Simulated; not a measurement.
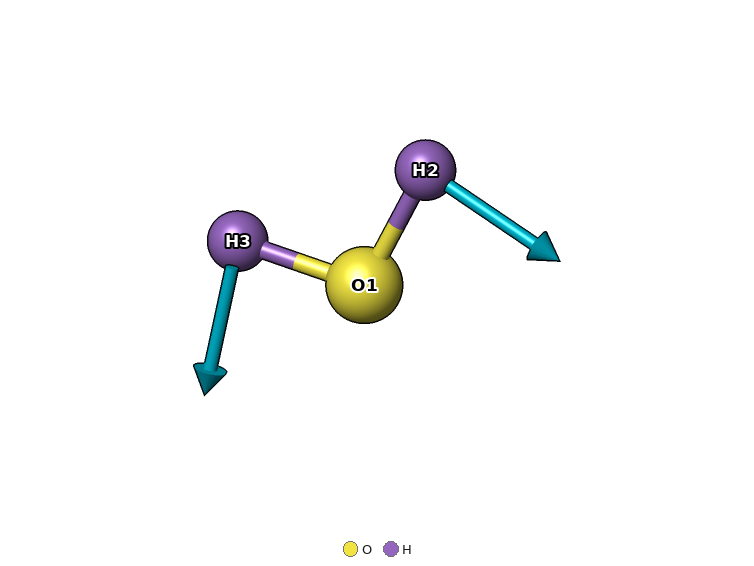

The arrows show one normal mode. Harmonic vibrations computed with RKS PBE0-D4/def2-TZVP at a stationary point of the same level.

> Describe the motion.

Mostly H–O–H bending.

> Estimate its harmonic wavenumber.

1623 cm⁻¹; it is mode 1 of 3 counted from the lowest.

Timing: the PBE0-D4/def2-TZVP vibrational analysis behind this (3 atoms in its input) took 1.5 s on 4 threads of Intel Xeon at 2.5 GHz. The host was shared, and the program was a development build.
